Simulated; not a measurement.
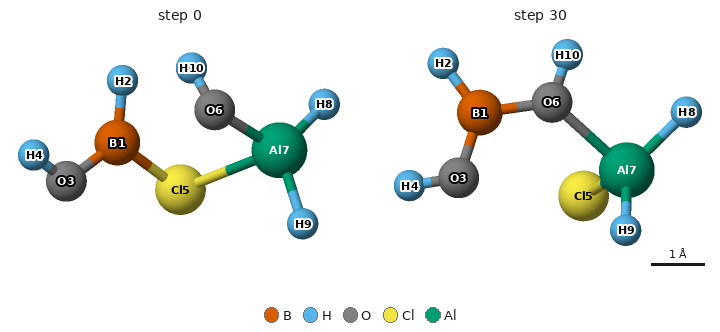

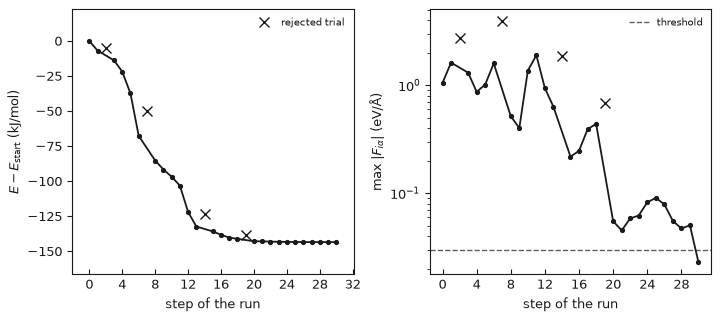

First and last geometry of a relaxation of AlBH5O2Cl, with the history of the run. Style: ball-and-stick. Shown at a tilt.

The run was meant to prepare an end point of a later path (reaction) calculation, from a guessed geometry; whether the relaxed structure still is that end point isn't judged here.

Computed with RKS r2SCAN-D4/def2-SVP. Set-up: no spin polarisation; force threshold 0.03 eV/Å; at most 50 steps.

Did the run converge, and what did it change?

It converged. Cl5 moves most after the best rigid fit: 1.01 Å. By element the largest moves are Cl 1.01 Å, B 0.99 Å, H 0.96 Å, O 0.91 Å, Al 0.60 Å. Among the contacts that change: B1–Cl5 1.818 → 3.494 Å, B1–O6 2.599 → 1.403 Å, Cl5–Al7 2.689 → 2.156 Å, O6–Al7 1.748 → 2.021 Å. New bonds form, among them: B1–O6 (2.60 → 1.40 Å). Bonds break, among them: B1–Cl5 (1.82 → 3.49 Å). Bond angles that change, for instance: O6–Al7–H8 119.1° → 93.7°, Cl5–Al7–H8 97.3° → 114.3°, Cl5–Al7–H9 100.2° → 116.2°. After 26 accepted moves (30 points after the start) the energy has fallen by 143.5 kJ/mol. Largest force component: 1.1 eV/Å at the start, 0.023 eV/Å at the end. The line search rejected the trial steps at points 2, 7, 14, 19 of the run, counted from 0. The run took 69 s on 4 threads of Arm Neoverse V2 (shared host), peak memory 0.18 GiB.
